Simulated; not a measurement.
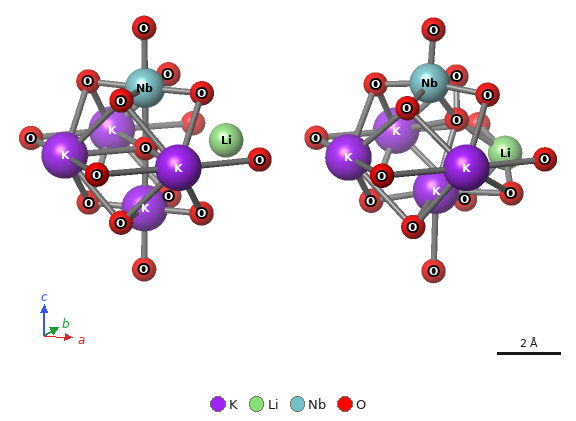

Two geometries of a defect cell of composition K8LiNb7O24, drawn at one scale. One is the start of a relaxation, the other its converged end. A ball-and-stick model of the atoms within 4.2 Å of the atom that moves most (axes of the cell of the calculation (origin shifted)), seen slightly off an axis.

The calculation used an electronic-structure code, DFT, PBEsol, PAW, plane waves. Settings: plane-wave cutoff 420 eV; k-point mesh 1 × 1 × 1; mesh shifted by (0.25, 0.25, 0.25); collinear spin; atoms relaxed in a fixed cell; force threshold 0.03 eV/Å; at most 80 steps.

### Which of the two is the end point?

The right one is the relaxed one. Over 33 geometry steps the energy falls by 6.653 eV per cell of the calculation. Largest force component: 5.6 eV/Å at the start, 0.015 eV/Å at the end. The largest move is that of an O atom, 1.46 Å roughly along [1 3 2]. By element the largest moves are O 1.46 Å, Li 0.80 Å, K 0.64 Å, Nb 0.24 Å. The lattice vectors keep their values. Among the contacts that change: O–O 2.814 → 1.452 Å, K–O 2.824 → 4.177 Å, K–O 2.815 → 3.895 Å, Li–O 2.814 → 1.932 Å. New bonds form, among them: Li–O (2.79 → 2.04 Å), Li–O (2.81 → 1.93 Å), Li–O (2.82 → 2.23 Å), Li–O (2.83 → 2.07 Å). Bonds break, among them: K–O (2.81 → 3.90 Å), K–O (2.82 → 4.18 Å). Among the angles between lasting bonds that change: K–O–Nb 178.2° → 101.3°, O–K–O 91.9° → 141.9°, O–Nb–O 178.0° → 132.1°.

Limits of the set-up: the periodic images lie only 8.0 Å apart, so the values are limited by the cell's size.

Timing: the PBEsol relaxation behind this (40 atoms in its input) took 31 s of wall time on one NVIDIA GB200 GPU, with 8 threads of Arm Neoverse V2. Command: `dft run in.yaml --threads 8 --pin off --max-ram 118750MiB --runs-dir r --events-out ev --progress --plain --backend cuda --devices 0, --max-vram 170GiB`. The host was shared with other jobs. The program was a development build.
